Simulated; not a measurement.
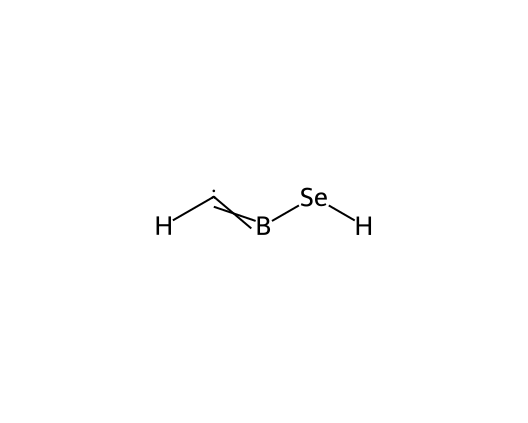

Figure made from data computed with an electronic-structure code.

2D structure. The species is neutral and a spin doublet.

### Transcribe the drawing into SMILES.

[CH]=B[SeH]

### Give the formula, hydrogens included.

CH2BSe.

Time and hardware: the PBE0-D4/def2-TZVP relaxation behind this (5 atoms in its input) took 35 s of wall time on 2 threads of Arm Neoverse V2. The host was shared, and the program was a development build.
